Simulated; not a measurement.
## Electronic structure of C3H4F2N2Si in real space

```tsv
atom	x (Å)	y (Å)	z (Å)
C	1.6194	0.1334	0.5783
C	1.3460	-1.2763	0.5013
C	0.1337	-1.8311	0.5756
F	2.4548	-1.9972	0.3673
F	-2.0751	-1.5352	2.1941
N	1.8376	1.2676	0.6676
N	-1.4357	0.6872	0.6146
Si	-1.5312	-1.0005	0.7534
H	0.1385	-2.9278	0.5324
H	-2.4810	-1.5167	-0.2611
H	-0.7347	1.2644	1.0643
H	-2.2226	1.2283	0.2783
```

Geometry: PBE0-D3(BJ)/def2-SVP.

The calculation used an electronic-structure code, isolated molecule in a Gaussian basis; Kohn-Sham density functional theory, functional PBE0.

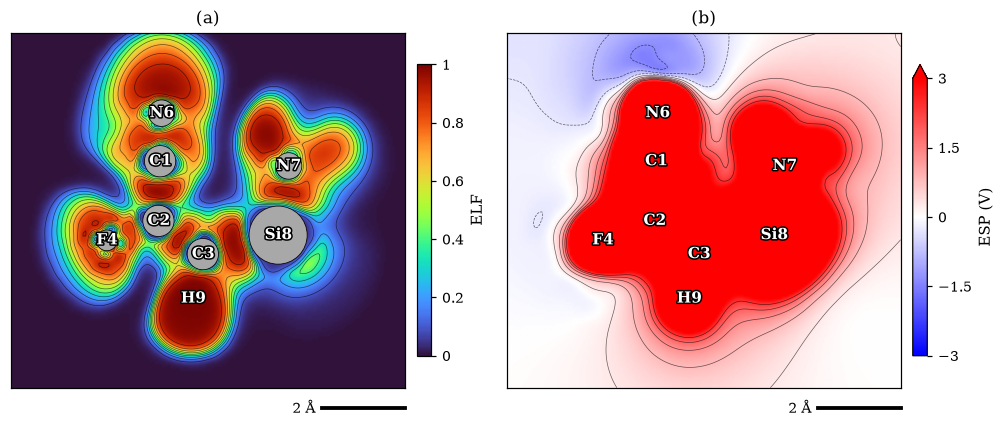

Figure 1. (a) electron localisation function; (b) electrostatic potential on the plane of atoms C2, C3 and H9. Grey discs cover the atomic cores in the ELF map.

**What do the fields say about this system?**

- Atoms in the plane: C, F, N, Si and H.
- C–N (1.16 Å): the ELF peaks at about 0.85 between the atoms (a short, multiple covalent bond).
- C–F (1.33 Å): the ELF peaks at about 0.85 between the atoms (a polar covalent bond).
- C–C (1.34 Å): the ELF peaks at about 0.95 between the atoms: a short, multiple covalent bond.
- Si–N (1.70 Å): the ELF peaks at about 0.95 between the atoms: a shared but strongly polarised pair.
- C–Si (1.87 Å): the ELF peaks at about 1 between the atoms, as expected for localised, covalent bonding.
- The ELF also peaks beside F4 and N6, away from the bonds: lone-pair regions.
- In this plane, outside the dense part of the molecule, the potential is most negative (−1.5 V) near N6.

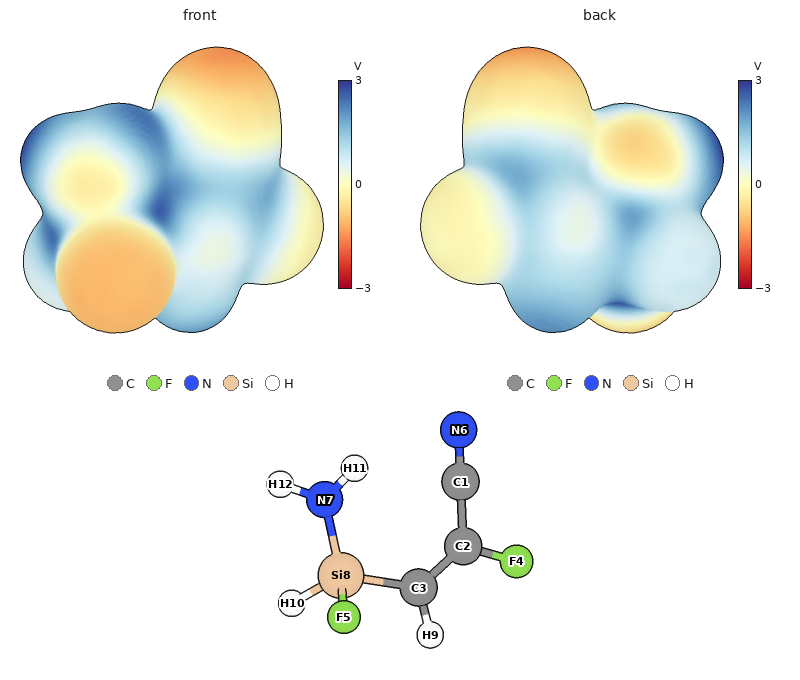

Figure 2. The molecular electrostatic potential painted on the density surface at 0.004 e/bohr³, seen from the front and from behind; the colour scale runs from red (negative) to blue (positive). The bare structure is drawn below in the same view.

**Which sites attract a positive test charge, and which a negative one?**

A positive charge is drawn to the negative regions and a negative charge to the positive ones. The most negative region (about −1.4 V) lies over N6, the most positive (about +2.8 V) over H12. N6 is a likely acceptor of a hydrogen bond.

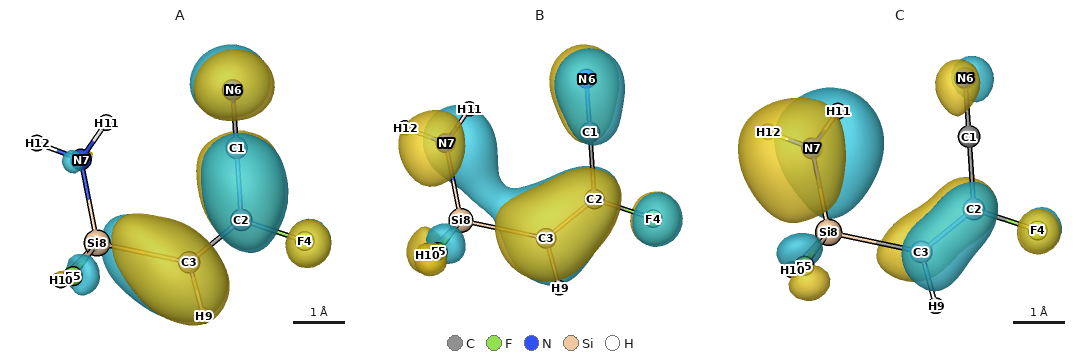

Figure 3. Three frontier orbitals at ±0.1 Å⁻³ᐟ² (yellow and cyan are the two phases), in no order.

**Which picture is the HOMO−1, the HOMO and the LUMO?**

B is the HOMO−1 (−8.76 eV). By Hirshfeld shares it lies mainly on C3 (about 30 %), C2 (about 20 %), N7 (about 15 %), N6 (about 15 %) and F4 (about 5 %). C is the HOMO (−8.37 eV). Its weight (Hirshfeld) is mainly on N7 (about 55 %), C3 (about 10 %) and C2 (about 5 %). A is the LUMO (−2.28 eV). Its weight (Hirshfeld) is mainly on C3 (about 25 %), C2 (about 20 %), N6 (about 15 %), C1 (about 15 %) and Si8 (about 10 %).

**What is the HOMO–LUMO gap?**

6.09 eV between the orbital energies.

Cost: the run behind this (12 atoms in its input) took 4.2 s of wall time on 4 threads of Arm Neoverse V2. Launch command: `dft run input.yaml --threads 4 --pin off --max-ram 7830MiB --events-out events.jsonl --progress --plain --runs-dir runs`. The host was shared, so the time is rough. The program was a development build.
